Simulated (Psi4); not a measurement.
# Run report: C2H2Cl2Si, single-point calculation

The run: single-point calculation of C2H2Cl2Si, SMILES C#C[SiH](Cl)Cl. Method and program: MP2/def2-SVPD, RHF (Psi4 1.11).

The geometry comes from this level: PBE0-D4/def2-TZVP.

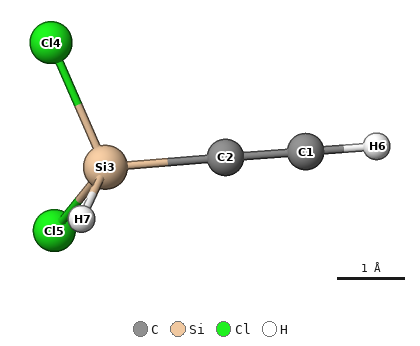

Figure 1. The input geometry (ball-and-stick view, seen at a tilt; atoms are numbered from 1 in the order of the input). Bond lengths as drawn: Cl–Si 2.04 Å, C–C 1.21 Å, C–H 1.07 Å, C–Si 1.81 Å and H–Si 1.47 Å.

Input file (job.dat):
```
memory 1600 mb

molecule system {
  0 1
  C      0.222100    -0.669300     1.881600
  C      0.127700    -0.285200     0.743200
  Si     0.012700     0.282700    -0.968900
  Cl    -1.510600    -0.698400    -1.899200
  Cl    -0.353700     2.286200    -0.986900
  H      0.302500    -1.008200     2.889500
  H      1.260700     0.024000    -1.705100
  symmetry c1
}

set globals {
  basis           def2-SVPD
  scf_type        df
  num_frozen_docc 17
  guess           huckel
}

energy('mp2')
print_variables()
```

Machine: 1 thread of AMD EPYC (Zen 3), 64 GiB of memory available, shared host.

Command:
```bash
psi4 -i job.dat -o job.out -n 1
```

Output:
```
Psi4 1.11 release

   => Loading Basis Set <=

    Name: DEF2-SVPD
    Role: ORBITAL
    Keyword: BASIS

         ---------------------------------------------------------
                                   SCF
                              RHF Reference
                        1 Threads,   1525 MiB Core
         ---------------------------------------------------------

  ==> Geometry <==

    Molecular point group: c1
    Full point group: C1

    Geometry (in Angstrom), charge = 0, multiplicity = 1:

       Center              X                  Y                   Z               Mass
    ------------   -----------------  -----------------  -----------------  -----------------
         C            0.698691290378    -1.080714540623     2.650896901181    12.000000000000
         C            0.604291290378    -0.696614540623     1.512496901181    12.000000000000
         SI           0.489291290378    -0.128714540623    -0.199603098819    27.976926534650
         CL          -1.034008709622    -1.109814540623    -1.129903098819    34.968852682000
         CL           0.122891290378     1.874785459377    -0.217603098819    34.968852682000
         H            0.779091290378    -1.419614540623     3.658796901181     1.007825032230
         H            1.737291290378    -0.387414540623    -0.935803098819     1.007825032230

  Running in c1 symmetry.

  Rotational constants: A =      0.08028  B =      0.07432  C =      0.04170 [cm^-1]
  Rotational constants: A =   2406.77855  B =   2227.93725  C =   1250.13458 [MHz]
  Nuclear repulsion =  308.263201567225224

  Charge       = 0
  Multiplicity = 1
  Electrons    = 62
  Nalpha       = 31
  Nbeta        = 31

  ==> Algorithm <==

  SCF Algorithm Type is DF.
  DIIS enabled.
  MOM disabled.
  Fractional occupation disabled.
  Guess Type is HUCKEL.
  Energy threshold   = 1.00e-08
  Density threshold  = 1.00e-08
  Integral threshold = 1.00e-12

  ==> Primary Basis <==

  Basis Set: DEF2-SVPD
    Blend: DEF2-SVPD
    Number of shells: 56
    Number of basis functions: 134
    Number of Cartesian functions: 144
    Spherical Harmonics?: true
    Max angular momentum: 2

   => Loading Basis Set <=

    Name: (DEF2-SVPD AUX)
    Role: JKFIT
    Keyword: DF_BASIS_SCF

  ==> Integral Setup <==

  DFHelper Memory: AOs need 0.080 GiB; user supplied 1.118 GiB.
  SCF_SUBTYPE=INCORE selected. In-core MEM_DF algorithm will be used.
  Using in-core AOs.

  ==> MemDFJK: Density-Fitted J/K Matrices <==

    J tasked:                   Yes
    K tasked:                   Yes
    wK tasked:                   No
    Memory [MiB]:              1144
    Algorithm:                 Core
    Schwarz Cutoff:           1E-12
    Mask sparsity (%):       2.8291
    Fitting Condition:        1E-10

   => Auxiliary Basis Set <=

  Basis Set: (DEF2-SVPD AUX)
    Blend: DEF2-UNIVERSAL-JKFIT
    Number of shells: 176
    Number of basis functions: 570
    Number of Cartesian functions: 683
    Spherical Harmonics?: true
    Max angular momentum: 4

  Minimum eigenvalue in the overlap matrix is 3.8919821019E-05.
  Reciprocal condition number of the overlap matrix is 4.8433215951E-06.
    Using symmetric orthogonalization.

  ==> Pre-Iterations <==

   -------------------------------------------------------
    Irrep   Nso     Nmo     Nalpha   Nbeta   Ndocc  Nsocc
   -------------------------------------------------------
     A        134     134      31      31      31       0
   -------------------------------------------------------
    Total     134     134      31      31      31       0
   -------------------------------------------------------

  ==> Iterations <==

                           Total Energy        Delta E     RMS |[F,P]|

   @DF-RHF iter   1: -1283.52069981344516   -1.28352e+03   1.24755e-02 ADIIS/DIIS
   @DF-RHF iter   2: -1284.34287630635708   -8.22176e-01   3.24368e-03 ADIIS/DIIS
   @DF-RHF iter   3: -1284.43821878857625   -9.53425e-02   1.46183e-03 ADIIS/DIIS
   @DF-RHF iter   4: -1284.45892604789628   -2.07073e-02   4.22412e-04 ADIIS/DIIS
   @DF-RHF iter   5: -1284.46066804590578   -1.74200e-03   8.31480e-05 DIIS
   @DF-RHF iter   6: -1284.46081428862590   -1.46243e-04   1.98407e-05 DIIS
   @DF-RHF iter   7: -1284.46082208999565   -7.80137e-06   5.68575e-06 DIIS
   @DF-RHF iter   8: -1284.46082290006530   -8.10070e-07   1.64035e-06 DIIS
   @DF-RHF iter   9: -1284.46082300060448   -1.00539e-07   7.41129e-07 DIIS
   @DF-RHF iter  10: -1284.46082303051116   -2.99067e-08   3.75397e-07 DIIS
   @DF-RHF iter  11: -1284.46082304084393   -1.03328e-08   1.52010e-07 DIIS
   @DF-RHF iter  12: -1284.46082304267793   -1.83400e-09   2.98781e-08 DIIS
   @DF-RHF iter  13: -1284.46082304272340   -4.54747e-11   7.03160e-09 DIIS
  Energy and wave function converged.

  ==> Post-Iterations <==

    Orbital Energies [Eh]
    ---------------------

    Doubly Occupied:

       1A   -104.813731     2A   -104.813725     3A    -68.869555
       4A    -11.278213     5A    -11.246456     6A    -10.575532
       7A    -10.575524     8A     -8.050220     9A     -8.050215
      10A     -8.047607    11A     -8.047592    12A     -8.047538
      13A     -8.047534    14A     -6.227894    15A     -4.340074
      16A     -4.339084    17A     -4.337819    18A     -1.133074
      19A     -1.101778    20A     -1.038984    21A     -0.789764
      22A     -0.726803    23A     -0.609127    24A     -0.569787
      25A     -0.566996    26A     -0.495400    27A     -0.487665
      28A     -0.469560    29A     -0.467720    30A     -0.430586
      31A     -0.428326

    Virtual:

      32A      0.080522    33A      0.091160    34A      0.091493
      35A      0.111295    36A      0.112784    37A      0.126417
      38A      0.138029    39A      0.143287    40A      0.155789
      41A      0.158808    42A      0.162438    43A      0.182339
      44A      0.192173    45A      0.213833    46A      0.224605
      47A      0.240873    48A      0.254396    49A      0.263107
      50A      0.274452    51A      0.292739    52A      0.295726
      53A      0.302159    54A      0.323626    55A      0.345644
      56A      0.361831    57A      0.367313    58A      0.383698
      59A      0.386934    60A      0.400056    61A      0.403649
      62A      0.405171    63A      0.419028    64A      0.420172
      65A      0.439630    66A      0.447844    67A      0.448497
      68A      0.455956    69A      0.494552    70A      0.503014
      71A      0.503376    72A      0.515008    73A      0.515313
      74A      0.523371    75A      0.559188    76A      0.573160
      77A      0.591914    78A      0.597152    79A      0.624126
      80A      0.652526    81A      0.687903    82A      0.764424
      83A      0.803771    84A      0.822262    85A      0.839146
      86A      0.842660    87A      0.924182    88A      0.926090
      89A      0.963730    90A      1.024641    91A      1.042449
      92A      1.053776    93A      1.091887    94A      1.092210
      95A      1.189045    96A      1.210999    97A      1.211093
      98A      1.233988    99A      1.236971   100A      1.240390
     101A      1.243246   102A      1.250685   103A      1.261504
     104A      1.290929   105A      1.307263   106A      1.370770
     107A      1.373135   108A      1.384134   109A      1.408423
     110A      1.415049   111A      1.463863   112A      1.464525
     113A      1.501137   114A      1.539014   115A      1.564632
     116A      1.756313   117A      1.783142   118A      1.808904
     119A      1.822508   120A      1.833492   121A      1.977143
     122A      1.980530   123A      2.027105   124A      2.048233
     125A      2.149319   126A      2.168253   127A      2.318611
     128A      2.328697   129A      2.486313   130A      2.529380
     131A      3.072127   132A      3.074929   133A      3.174534
     134A      4.122393

    Final Occupation by Irrep:
              A
    DOCC [    31 ]
    NA   [    31 ]
    NB   [    31 ]

  @DF-RHF Final Energy: -1284.46082304272340

   => Energetics <=

    Nuclear Repulsion Energy =            308.2632015672252237
    One-Electron Energy =               -2387.4002865388206374
    Two-Electron Energy =                 794.6762619288718952
    Total Energy =                      -1284.4608230427234048

Computation Completed

Properties will be evaluated at   0.000000,   0.000000,   0.000000 [a0]

Properties computed using the SCF density matrix

 Multipole Moments:

 ------------------------------------------------------------------------------------
     Multipole            Electronic (a.u.)      Nuclear  (a.u.)        Total (a.u.)
 ------------------------------------------------------------------------------------

 L = 1.  Multiply by 2.5417464519 to convert [e a0] to [Debye]
 Dipole X            :         -2.7475290            3.2037661            0.4562371
 Dipole Y            :          2.0316428           -2.3971205           -0.3654776
 Dipole Z            :         -3.1642870            3.7819238            0.6176368
 Magnitude           :                                                    0.8504125

 ------------------------------------------------------------------------------------

	total time  =          4 seconds =       0.07 minutes

  //>>>>>>>>>>>>>>>>>>>>>>>>>>>>>>>>>>>//
  //               DFMP2               //
  //<<<<<<<<<<<<<<<<<<<<<<<<<<<<<<<<<<<//

   => Loading Basis Set <=

    Name: (DEF2-SVPD AUX)
    Role: RIFIT
    Keyword: DF_BASIS_MP2

	 --------------------------------------------------------
	                          DF-MP2
	      2nd-Order Density-Fitted Moller-Plesset Theory
	              RMP2 Wavefunction,   1 Threads

	 --------------------------------------------------------

   => Auxiliary Basis Set <=

  Basis Set: (DEF2-SVPD AUX)
    Blend: DEF2-SVPD-RI
    Number of shells: 130
    Number of basis functions: 408
    Number of Cartesian functions: 479
    Spherical Harmonics?: true
    Max angular momentum: 3

	 --------------------------------------------------------
	                 NBF =   134, NAUX =   408
	 --------------------------------------------------------
	   CLASS    FOCC     OCC    AOCC    AVIR     VIR    FVIR
	   PAIRS      17      31      14     103     103       0
	 --------------------------------------------------------

	-----------------------------------------------------------
	 ==================> DF-MP2 Energies <====================
	-----------------------------------------------------------
	 Reference Energy          =   -1284.4608230427234048 [Eh]
	 Singles Energy            =      -0.0000000000000000 [Eh]
	 Same-Spin Energy          =      -0.1669040818523216 [Eh]
	 Opposite-Spin Energy      =      -0.4746703863285506 [Eh]
	 Correlation Energy        =      -0.6415744681808722 [Eh]
	 Total Energy              =   -1285.1023975109042112 [Eh]
	-----------------------------------------------------------
	 ================> DF-SCS-MP2 Energies <==================
	-----------------------------------------------------------
	 SCS Same-Spin Scale       =       0.3333333333333333 [-]
	 SCS Opposite-Spin Scale   =       1.2000000000000000 [-]
	 SCS Same-Spin Energy      =      -0.0556346939507739 [Eh]
	 SCS Opposite-Spin Energy  =      -0.5696044635942606 [Eh]
	 SCS Correlation Energy    =      -0.6252391575450346 [Eh]
	 SCS Total Energy          =   -1285.0860622002685432 [Eh]
	-----------------------------------------------------------

	total time  =          1 seconds =       0.02 minutes

  Variable Map:
  ----------------------------------------------------------------------------
  "CURRENT CORRELATION ENERGY"           =>      -0.641574468181
  "CURRENT ENERGY"                       =>   -1285.102397510904
  "CURRENT REFERENCE ENERGY"             =>   -1284.460823042723
  "CUSTOM SCS-MP2 CORRELATION ENERGY"    =>      -0.625239157545
  "CUSTOM SCS-MP2 TOTAL ENERGY"          =>   -1285.086062200269
  "DD SOLVATION ENERGY"                  =>       0.000000000000
  "HF KINETIC ENERGY"                    =>    1283.592450601428
  "HF POTENTIAL ENERGY"                  =>   -2568.053273644152
  "HF TOTAL ENERGY"                      =>   -1284.460823042723
  "HF VIRIAL RATIO"                      =>       2.000676517255
  "MP2 CORRELATION ENERGY"               =>      -0.641574468181
  "MP2 DOUBLES ENERGY"                   =>      -0.641574468181
  "MP2 OPPOSITE-SPIN CORRELATION ENERGY" =>      -0.474670386329
  "MP2 SAME-SPIN CORRELATION ENERGY"     =>      -0.166904081852
  "MP2 SINGLES ENERGY"                   =>      -0.000000000000
  "MP2 TOTAL ENERGY"                     =>   -1285.102397510904
  "NUCLEAR REPULSION ENERGY"             =>     308.263201567225
  "ONE-ELECTRON ENERGY"                  =>   -2387.400286538821
  "PCM POLARIZATION ENERGY"              =>       0.000000000000
  "PE ENERGY"                            =>       0.000000000000
  "SCF ITERATION ENERGY"                 =>   -1284.460823042723
  "SCF ITERATIONS"                       =>      13.000000000000
  "SCF TOTAL ENERGY"                     =>   -1284.460823042723
  "SCS-MP2 CORRELATION ENERGY"           =>      -0.625239157545
  "SCS-MP2 TOTAL ENERGY"                 =>   -1285.086062200269
  "TWO-ELECTRON ENERGY"                  =>     794.676261928872

  Array Variable Map:
  ----------------------------------------------------------------------------
  "CURRENT DIPOLE"                       =>       0.456237072850 ... 0.617636780096 1 by 3
  "SCF DIPOLE"                           =>       0.456237072850 ... 0.617636780096 1 by 3
  "SCF TOTAL ENERGIES"                   =>   -1283.520699813445 ... -1284.460823042723 1 by 13

    Psi4 run time: 0:00:04.77
```

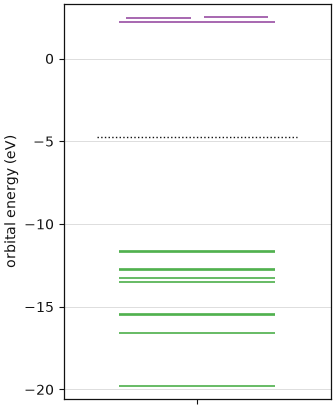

Figure 2. Orbital energies near the frontier (SCF reference); the dotted line parts filled from empty levels, and levels within 0.02 eV of each other stand side by side. Highest filled −11.66 eV, lowest empty 2.19 eV, 13.85 eV apart.

Key numbers:

```json
{"quantity": "outcome", "value": "converged"}
{"quantity": "total energy", "value": "−1285.102398 hartree"}
{"quantity": "SCF energy", "value": "−1284.460823 hartree"}
{"quantity": "MP2 energy", "value": "−1285.102398 hartree"}
{"quantity": "correlation energy", "value": "−0.641574 hartree"}
{"quantity": "basis functions", "value": "134"}
{"quantity": "HOMO of the SCF reference", "value": "−11.66 eV"}
{"quantity": "LUMO of the SCF reference", "value": "2.19 eV"}
{"quantity": "wall time", "value": "6.6 s"}
{"quantity": "peak memory", "value": "0.27 GiB"}
```
